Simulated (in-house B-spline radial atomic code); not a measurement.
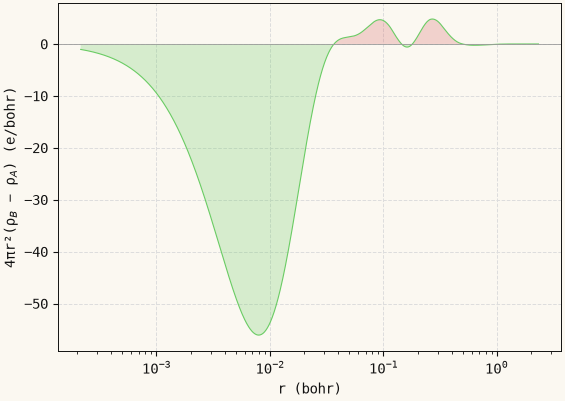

The neptunium ion Np³¹⁺ was computed in two configurations: 1s1 2s2 2p6 3s2 3p6 3d10 4s2 4p6 4d10 4f14 5s2 5p1 (open shells shared over both j by 2j + 1); [Kr] 4d9 4f14 5s2 5p1 (4d3/2: 4, 4d5/2: 5, 5p1/2: 0.3333, 5p3/2: 0.6667). Theory: Dirac-Hartree-Fock, average of configuration, Fermi nucleus, basis-set limit (computed with an in-house B-spline radial code).

The plot shows the radial density of run B less that of run A; on the logarithmic r axis, areas aren't charges.

**Which run is A and which is B? Where does the charge move?**

A is [Kr] 4d9 4f14 5s2 5p1 (4d3/2: 4, 4d5/2: 5, 5p1/2: 0.3333, 5p3/2: 0.6667); B is 1s1 2s2 2p6 3s2 3p6 3d10 4s2 4p6 4d10 4f14 5s2 5p1 (open shells shared over both j by 2j + 1). B holds 1.0 electrons more than A where the difference is positive (most at r = 0.27 bohr) and 1.0 electrons fewer where it is negative (most at r = 0.0080 bohr), with no net change. The energy of B less that of A is 118.7 keV.

Time and hardware: of two timed runs behind this, the shorter took 0.98 s of wall time and the longer 1 s, on one thread (processor not recorded).
